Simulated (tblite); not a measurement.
## Run report: C5H10GeO, geometry relaxation (part 1 of 3)

- system: C5H10GeO
- method: GFN2-xTB geometry optimisation, gas phase (tblite 0.8.0)

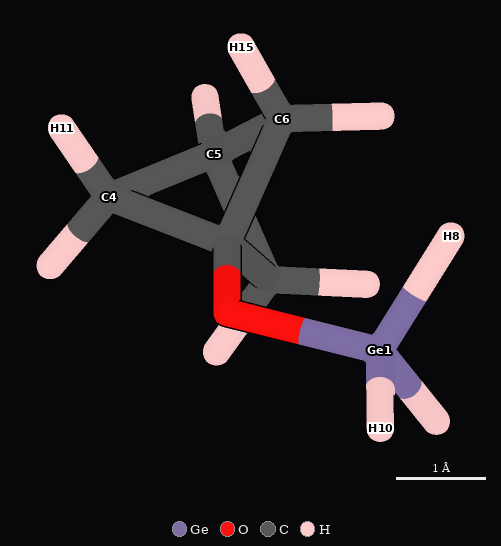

Figure 1. The starting structure (stick view, seen at a tilt; atoms are numbered from 1 in the order of the input). Sticks mark near contacts.

**The input**
```
{"job": {"kind": "relax", "xc": "GFN2-xTB", "basis": "xTB"}, "charge": 0, "multiplicity": 1}
Ge     2.360100     0.461200    -0.539400
O      0.895200     1.336300     0.070800
C     -0.143700     0.404800     0.223400
C     -1.515600     0.876700     0.721000
C     -1.535600    -0.644200     0.442700
C     -0.812600    -0.385800    -0.909800
C     -0.173200    -0.792300     1.154100
H      2.054000    -0.158100    -1.919200
H      2.786300    -0.641700     0.464000
H      3.512900     1.472200    -0.691400
H     -2.112600     1.510600     0.036200
H     -1.570900     1.158000     1.807400
H     -2.418800    -1.306000     0.583000
H     -0.222700    -1.249400    -1.311600
H     -1.374700     0.214900    -1.665400
H      0.432300    -1.676000     0.860000
H     -0.167600    -0.569100     2.254600
```

The first line tells a small driver script what to run in tblite; the rest is the geometry in Å.

Command:
```bash
OMP_NUM_THREADS=1 python <driver script> task.json out
```

**What the program printed**
```
step      E/eV     max force
  0    -591.48999    2.816
  1    -591.71481    1.210
  2    -591.85101    0.786
  3    -591.89952    0.431
  4    -591.90833    0.230
  5    -591.91624    0.218
  6    -591.92036    0.174
  7    -591.92588    0.177
  8    -591.92970    0.169
  9    -591.93340    0.153
 10    -591.93693    0.158
 11    -591.94100    0.179
 12    -591.94532    0.194
 13    -591.95016    0.206
 14    -591.95576    0.187
 15    -591.96184    0.185
 16    -591.96703    0.185
 17    -591.97052    0.130
 18    -591.97284    0.134
 19    -591.97474    0.136
 20    -591.97675    0.163
 21    -591.97935    0.193
 22    -591.98297    0.193
 23    -591.98736    0.226
 24    -591.99093    0.167
 25    -591.99289    0.113
 26    -591.99396    0.106
 27    -591.99480    0.072
 28    -591.99571    0.061
 29    -591.99642    0.052
 30    -591.99676    0.036
 31    -591.99690    0.024
 32    -591.99698    0.023
 33    -591.99708    0.020
 34    -591.99719    0.026
 35    -591.99730    0.027
 36    -591.99739    0.026
 37    -591.99745    0.017
 38    -591.99748    0.013
 39    -591.99750    0.010
```

**Trajectory as extended XYZ (Å, eV, eV/Å), 40 frames, from step=0 to step=39**
```
17
Properties=species:S:1:pos:R:3:forces:R:3 step=0 energy=-591.48999
Ge    2.3601    0.4612   -0.5394    0.4950   0.2190  -0.0800
O     0.8952    1.3363    0.0708    0.7710  -1.1040  -0.3480
C    -0.1437    0.4048    0.2234    1.3750   2.4140  -0.4610
C    -1.5156    0.8767    0.7210    0.0060  -0.6770   0.4350
C    -1.5356   -0.6442    0.4427   -1.8460  -1.2240   0.0080
C    -0.8126   -0.3858   -0.9098   -0.1490  -0.2670   0.7250
C    -0.1732   -0.7923    1.1541   -0.5800  -0.0930   0.1450
H     2.0540   -0.1581   -1.9192    0.0350   0.1880   0.4640
H     2.7863   -0.6417    0.4640   -0.2340   0.4150  -0.3460
H     3.5129    1.4722   -0.6914   -0.5540  -0.2220   0.1310
H    -2.1126    1.5106    0.0362    0.4180  -0.3200   0.6510
H    -1.5709    1.1580    1.8074   -0.0620  -0.0420  -1.1770
H    -2.4188   -1.3060    0.5830    0.5400   0.3410  -0.0860
H    -0.2227   -1.2494   -1.3116   -0.6090   0.8240   0.1330
H    -1.3747    0.2149   -1.6654    0.6020  -0.6990   0.5390
H     0.4323   -1.6760    0.8600   -0.3350   0.5970   0.3400
H    -0.1676   -0.5691    2.2546    0.1270  -0.3480  -1.0730
17
Properties=species:S:1:pos:R:3:forces:R:3 step=1 energy=-591.71481
Ge    2.3672    0.4643   -0.5406    0.5060  -0.0040  -0.1380
O     0.9062    1.3205    0.0658    1.1180  -0.3040  -0.3490
C    -0.1240    0.4393    0.2168   -0.2440   0.2480   0.0690
C    -1.5155    0.8670    0.7272    0.0740  -0.6250  -0.1530
C    -1.5619   -0.6617    0.4428    0.2550   0.2080  -0.0670
C    -0.8148   -0.3896   -0.8995   -0.1960   0.0840   0.8450
C    -0.1815   -0.7936    1.1561   -0.6760   0.3310  -0.5360
H     2.0545   -0.1554   -1.9125    0.0420   0.1730   0.4150
H     2.7830   -0.6357    0.4590   -0.1990   0.3720  -0.3080
H     3.5050    1.4690   -0.6896   -0.4460  -0.1000   0.1220
H    -2.1067    1.5061    0.0455    0.3020  -0.2680   0.5620
H    -1.5718    1.1574    1.7906   -0.0810   0.0190  -0.6320
H    -2.4111   -1.3012    0.5818   -0.3100  -0.2740   0.0310
H    -0.2314   -1.2377   -1.3097   -0.4000   0.5360   0.0920
H    -1.3661    0.2049   -1.6577    0.4270  -0.5670   0.3950
H     0.4275   -1.6675    0.8648   -0.2420   0.4250   0.2520
H    -0.1658   -0.5741    2.2393    0.0710  -0.2540  -0.6000
17
Properties=species:S:1:pos:R:3:forces:R:3 step=2 energy=-591.85101
Ge    2.3805    0.4657   -0.5439    0.3750  -0.2060  -0.1560
O     0.9336    1.3073    0.0565    0.7560  -0.0250  -0.2130
C    -0.1200    0.4600    0.2152   -0.3880  -0.6050   0.1700
C    -1.5139    0.8501    0.7270   -0.0300  -0.0090  -0.2610
C    -1.5688   -0.6655    0.4415    0.3660   0.2880   0.0520
C    -0.8196   -0.3897   -0.8778   -0.0330   0.1950   0.2170
C    -0.1988   -0.7876    1.1463   -0.1390   0.2260  -0.3910
H     2.0556   -0.1507   -1.9012    0.0530   0.1200   0.2950
H     2.7775   -0.6256    0.4506   -0.1240   0.2620  -0.2250
H     3.4925    1.4655   -0.6863   -0.2480   0.0760   0.0960
H    -2.0979    1.4986    0.0610    0.1070  -0.1560   0.3030
H    -1.5738    1.1575    1.7703   -0.0770   0.0360  -0.1230
H    -2.4138   -1.3044    0.5818   -0.3830  -0.3170   0.0320
H    -0.2434   -1.2216   -1.3070   -0.1860   0.2560   0.1150
H    -1.3536    0.1890   -1.6463    0.1670  -0.3190   0.2230
H     0.4205   -1.6551    0.8721   -0.1880   0.2940   0.0900
H    -0.1636   -0.5814    2.2203   -0.0270  -0.1180  -0.2230
17
Properties=species:S:1:pos:R:3:forces:R:3 step=3 energy=-591.89952
Ge    2.3941    0.4623   -0.5484    0.2190  -0.2300  -0.1290
O     0.9598    1.2986    0.0482    0.1400  -0.1470  -0.0520
C    -0.1211    0.4623    0.2164    0.0310  -0.4280   0.0450
C    -1.5143    0.8433    0.7232    0.0390   0.1660  -0.0250
C    -1.5712   -0.6658    0.4425    0.0480   0.1210   0.0670
C    -0.8221   -0.3866   -0.8652    0.0620   0.0790  -0.0770
C    -0.2081   -0.7818    1.1364    0.1230   0.0900  -0.0400
H     2.0572   -0.1462   -1.8900    0.0530   0.0410   0.1310
H     2.7724   -0.6157    0.4422   -0.0370   0.1120  -0.1130
H     3.4817    1.4655   -0.6828   -0.0760   0.2030   0.0680
H    -2.0917    1.4920    0.0741   -0.1220   0.0600  -0.0300
H    -1.5762    1.1581    1.7577   -0.0630   0.0470   0.1360
H    -2.4203   -1.3105    0.5821   -0.1990  -0.1690   0.0050
H    -0.2529   -1.2086   -1.3032   -0.0020   0.0140   0.0900
H    -1.3444    0.1752   -1.6364   -0.0780  -0.0340  -0.0120
H     0.4132   -1.6430    0.8772   -0.0650   0.0900  -0.0690
H    -0.1631   -0.5872    2.2062   -0.0750  -0.0120   0.0060
17
Properties=species:S:1:pos:R:3:forces:R:3 step=4 energy=-591.90833
Ge    2.3996    0.4584   -0.5511    0.1670  -0.1290  -0.0920
O     0.9656    1.2944    0.0462    0.0420  -0.2070  -0.0280
C    -0.1197    0.4573    0.2170    0.0980  -0.1560  -0.0050
C    -1.5137    0.8446    0.7227    0.0580   0.1270   0.0190
C    -1.5719   -0.6647    0.4436   -0.0550   0.0340   0.0410
C    -0.8214   -0.3852   -0.8644    0.0160   0.0170  -0.0500
C    -0.2076   -0.7797    1.1346    0.0710   0.0110   0.0430
H     2.0583   -0.1449   -1.8863    0.0470   0.0010   0.0500
H     2.7711   -0.6124    0.4391    0.0000   0.0430  -0.0610
H     3.4788    1.4687   -0.6812   -0.0550   0.2010   0.0600
H    -2.0927    1.4921    0.0755   -0.1180   0.0780  -0.0600
H    -1.5776    1.1589    1.7577   -0.0480   0.0450   0.1270
H    -2.4239   -1.3137    0.5822   -0.0750  -0.0670  -0.0080
H    -0.2545   -1.2063   -1.3012    0.0370  -0.0480   0.0610
H    -1.3442    0.1726   -1.6351   -0.1020   0.0220  -0.0520
H     0.4111   -1.6398    0.8769   -0.0160   0.0170  -0.0930
H    -0.1642   -0.5883    2.2040   -0.0640   0.0110   0.0480
17
Properties=species:S:1:pos:R:3:forces:R:3 step=5 energy=-591.91624
Ge    2.4082    0.4524   -0.5555    0.0990   0.0280  -0.0340
O     0.9718    1.2856    0.0437    0.0170  -0.2170  -0.0190
C    -0.1164    0.4505    0.2172    0.0620   0.1340  -0.0380
C    -1.5116    0.8483    0.7227    0.0320   0.0590   0.0440
C    -1.5738   -0.6630    0.4454   -0.0890  -0.0220   0.0060
C    -0.8209   -0.3837   -0.8643   -0.0580  -0.0520  -0.0090
C    -0.2062   -0.7779    1.1342   -0.0480  -0.0750   0.0830
H     2.0603   -0.1439   -1.8821    0.0410  -0.0500  -0.0620
H     2.7700   -0.6088    0.4352    0.0520  -0.0490   0.0080
H     3.4750    1.4761   -0.6784   -0.0470   0.1770   0.0520
H    -2.0962    1.4939    0.0755   -0.0500   0.0500  -0.0290
H    -1.5799    1.1607    1.7604   -0.0190   0.0360   0.0500
H    -2.4284   -1.3178    0.5820    0.0550   0.0520  -0.0170
H    -0.2549   -1.2056   -1.2981    0.0450  -0.0820   0.0320
H    -1.3464    0.1710   -1.6353   -0.0800   0.0400  -0.0470
H     0.4090   -1.6368    0.8744    0.0270  -0.0530  -0.0920
H    -0.1666   -0.5890    2.2032   -0.0390   0.0240   0.0740
17
Properties=species:S:1:pos:R:3:forces:R:3 step=6 energy=-591.92036
Ge    2.4145    0.4497   -0.5584    0.0600   0.0810  -0.0070
O     0.9757    1.2776    0.0420    0.0310  -0.1580  -0.0160
C    -0.1144    0.4482    0.2170   -0.0080   0.1710  -0.0310
C    -1.5101    0.8514    0.7232   -0.0030   0.0130   0.0370
C    -1.5754   -0.6619    0.4465   -0.0650  -0.0180  -0.0080
C    -0.8217   -0.3837   -0.8645   -0.0770  -0.0640   0.0100
C    -0.2064   -0.7780    1.1350   -0.0920  -0.0830   0.0600
H     2.0621   -0.1442   -1.8810    0.0450  -0.0700  -0.1110
H     2.7704   -0.6077    0.4332    0.0820  -0.0870   0.0340
H     3.4721    1.4832   -0.6760   -0.0430   0.1620   0.0470
H    -2.0988    1.4956    0.0751    0.0030   0.0230   0.0070
H    -1.5814    1.1623    1.7627    0.0000   0.0300  -0.0040
H    -2.4303   -1.3193    0.5817    0.0900   0.0960  -0.0150
H    -0.2544   -1.2066   -1.2959    0.0240  -0.0710   0.0240
H    -1.3489    0.1706   -1.6360   -0.0490   0.0220  -0.0220
H     0.4083   -1.6361    0.8716    0.0240  -0.0620  -0.0680
H    -0.1685   -0.5890    2.2042   -0.0230   0.0160   0.0630
17
Properties=species:S:1:pos:R:3:forces:R:3 step=7 energy=-591.92588
Ge    2.4250    0.4471   -0.5629    0.0090   0.0890   0.0180
O     0.9827    1.2635    0.0391    0.0300  -0.0320  -0.0040
C    -0.1128    0.4467    0.2163   -0.0880   0.1010  -0.0050
C    -1.5083    0.8561    0.7243   -0.0520  -0.0480   0.0120
C    -1.5782   -0.6599    0.4480   -0.0080   0.0110  -0.0190
C    -0.8242   -0.3847   -0.8645   -0.0680  -0.0480   0.0280
C    -0.2085   -0.7795    1.1368   -0.0990  -0.0510   0.0040
H     2.0658   -0.1461   -1.8818    0.0640  -0.0790  -0.1450
H     2.7728   -0.6080    0.4310    0.1190  -0.1110   0.0450
H     3.4670    1.4969   -0.6714   -0.0380   0.1390   0.0390
H    -2.1023    1.4984    0.0750    0.0670  -0.0090   0.0510
H    -1.5835    1.1652    1.7659    0.0250   0.0230  -0.0650
H    -2.4316   -1.3198    0.5809    0.0790   0.1180  -0.0030
H    -0.2534   -1.2093   -1.2921   -0.0250  -0.0320   0.0210
H    -1.3533    0.1703   -1.6373    0.0010  -0.0210   0.0210
H     0.4076   -1.6362    0.8662   -0.0100  -0.0410  -0.0150
H    -0.1718   -0.5887    2.2067   -0.0040  -0.0100   0.0180
17
Properties=species:S:1:pos:R:3:forces:R:3 step=8 energy=-591.92970
Ge    2.4331    0.4465   -0.5659   -0.0200   0.0430   0.0200
O     0.9884    1.2527    0.0369   -0.0060   0.0590   0.0110
C    -0.1132    0.4468    0.2158   -0.0930   0.0000   0.0150
C    -1.5080    0.8588    0.7253   -0.0620  -0.0700  -0.0090
C    -1.5803   -0.6581    0.4487    0.0250   0.0280  -0.0150
C    -0.8272   -0.3862   -0.8642   -0.0320  -0.0160   0.0290
C    -0.2116   -0.7814    1.1380   -0.0590  -0.0060  -0.0340
H     2.0699   -0.1490   -1.8848    0.0890  -0.0650  -0.1280
H     2.7767   -0.6101    0.4301    0.1370  -0.0960   0.0240
H     3.4625    1.5098   -0.6674   -0.0390   0.1160   0.0330
H    -2.1037    1.5003    0.0759    0.0840  -0.0130   0.0590
H    -1.5847    1.1678    1.7672    0.0370   0.0190  -0.0780
H    -2.4314   -1.3181    0.5804    0.0220   0.0950   0.0110
H    -0.2533   -1.2118   -1.2888   -0.0620   0.0000   0.0220
H    -1.3566    0.1695   -1.6379    0.0260  -0.0490   0.0410
H     0.4067   -1.6368    0.8620   -0.0480  -0.0100   0.0260
H    -0.1744   -0.5888    2.2088    0.0030  -0.0340  -0.0260
17
Properties=species:S:1:pos:R:3:forces:R:3 step=9 energy=-591.93340
Ge    2.4404    0.4465   -0.5686   -0.0380  -0.0190   0.0130
O     0.9933    1.2432    0.0351   -0.0580   0.1160   0.0250
C    -0.1147    0.4470    0.2156   -0.0470  -0.0870   0.0240
C    -1.5088    0.8601    0.7262   -0.0370  -0.0590  -0.0240
C    -1.5822   -0.6560    0.4493    0.0330   0.0250  -0.0030
C    -0.8306   -0.3879   -0.8634    0.0140   0.0180   0.0200
C    -0.2155   -0.7833    1.1388    0.0020   0.0360  -0.0500
H     2.0757   -0.1530   -1.8902    0.1170  -0.0350  -0.0780
H     2.7834   -0.6139    0.4295    0.1410  -0.0560  -0.0160
H     3.4573    1.5247   -0.6627   -0.0500   0.0800   0.0280
H    -2.1035    1.5021    0.0777    0.0680   0.0000   0.0360
H    -1.5851    1.1707    1.7670    0.0410   0.0140  -0.0570
H    -2.4309   -1.3147    0.5801   -0.0600   0.0450   0.0270
H    -0.2544   -1.2142   -1.2852   -0.0840   0.0160   0.0180
H    -1.3593    0.1679   -1.6377    0.0320  -0.0590   0.0400
H     0.4047   -1.6375    0.8585   -0.0790   0.0140   0.0560
H    -0.1768   -0.5896    2.2103    0.0050  -0.0510  -0.0590
17
Properties=species:S:1:pos:R:3:forces:R:3 step=10 energy=-591.93693
Ge    2.4464    0.4464   -0.5706   -0.0450  -0.0560   0.0070
O     0.9963    1.2364    0.0340   -0.0910   0.1260   0.0280
C    -0.1166    0.4464    0.2156    0.0140  -0.1150   0.0210
C    -1.5101    0.8601    0.7267    0.0090  -0.0200  -0.0270
C    -1.5839   -0.6540    0.4497    0.0130   0.0030   0.0110
C    -0.8335   -0.3893   -0.8622    0.0450   0.0360   0.0080
C    -0.2191   -0.7846    1.1388    0.0500   0.0540  -0.0420
H     2.0835   -0.1574   -1.8969    0.1380   0.0000  -0.0160
H     2.7925   -0.6187    0.4287    0.1330  -0.0050  -0.0600
H     3.4514    1.5399   -0.6579   -0.0700   0.0310   0.0240
H    -2.1020    1.5038    0.0800    0.0360   0.0200  -0.0030
H    -1.5846    1.1737    1.7657    0.0390   0.0070  -0.0170
H    -2.4314   -1.3104    0.5803   -0.1280  -0.0050   0.0380
H    -0.2571   -1.2163   -1.2815   -0.0820   0.0110   0.0080
H    -1.3613    0.1654   -1.6368    0.0220  -0.0470   0.0200
H     0.4014   -1.6381    0.8563   -0.0860   0.0150   0.0660
H    -0.1790   -0.5913    2.2105    0.0040  -0.0540  -0.0640
17
Properties=species:S:1:pos:R:3:forces:R:3 step=11 energy=-591.94100
Ge    2.4518    0.4457   -0.5726   -0.0480  -0.0550   0.0070
O     0.9976    1.2313    0.0334   -0.0890   0.0940   0.0160
C    -0.1183    0.4446    0.2158    0.0670  -0.0860   0.0070
C    -1.5113    0.8596    0.7269    0.0600   0.0340  -0.0210
C    -1.5860   -0.6522    0.4502   -0.0250  -0.0260   0.0240
C    -0.8361   -0.3904   -0.8607    0.0520   0.0320  -0.0050
C    -0.2225   -0.7853    1.1383    0.0680   0.0410  -0.0150
H     2.0953   -0.1626   -1.9051    0.1510   0.0380   0.0510
H     2.8058   -0.6245    0.4267    0.1140   0.0510  -0.1030
H     3.4433    1.5577   -0.6519   -0.0970  -0.0340   0.0190
H    -2.0995    1.5062    0.0824   -0.0010   0.0380  -0.0500
H    -1.5831    1.1772    1.7637    0.0350  -0.0020   0.0310
H    -2.4342   -1.3051    0.5813   -0.1680  -0.0420   0.0440
H    -0.2617   -1.2187   -1.2773   -0.0590  -0.0140  -0.0110
H    -1.3631    0.1617   -1.6356    0.0030  -0.0160  -0.0120
H     0.3961   -1.6389    0.8551   -0.0670  -0.0100   0.0570
H    -0.1812   -0.5943    2.2095    0.0030  -0.0420  -0.0390
17
Properties=species:S:1:pos:R:3:forces:R:3 step=12 energy=-591.94532
Ge    2.4563    0.4445   -0.5743   -0.0450  -0.0160   0.0130
O     0.9971    1.2279    0.0330   -0.0490   0.0320  -0.0070
C    -0.1191    0.4418    0.2162    0.0830  -0.0160  -0.0120
C    -1.5115    0.8596    0.7268    0.0880   0.0780  -0.0080
C    -1.5887   -0.6509    0.4512   -0.0610  -0.0400   0.0300
C    -0.8380   -0.3913   -0.8590    0.0250   0.0040  -0.0150
C    -0.2251   -0.7856    1.1375    0.0440   0.0000   0.0190
H     2.1108   -0.1674   -1.9131    0.1490   0.0690   0.1040
H     2.8224   -0.6299    0.4227    0.0890   0.0960  -0.1310
H     3.4327    1.5755   -0.6453   -0.1170  -0.0960   0.0130
H    -2.0965    1.5093    0.0841   -0.0220   0.0430  -0.0810
H    -1.5806    1.1807    1.7619    0.0310  -0.0110   0.0630
H    -2.4401   -1.3000    0.5833   -0.1540  -0.0480   0.0420
H    -0.2678   -1.2216   -1.2733   -0.0240  -0.0460  -0.0330
H    -1.3648    0.1575   -1.6344   -0.0140   0.0200  -0.0410
H     0.3893   -1.6401    0.8552   -0.0280  -0.0530   0.0350
H    -0.1834   -0.5982    2.2079    0.0050  -0.0170   0.0100
```

Timing: the GFN2-xTB geometry optimisation behind this (17 atoms in its input) needed 0.25 s (wall time) on one thread of Arm Neoverse V1, with a peak memory of 0.18 GiB. The host was shared with other jobs.
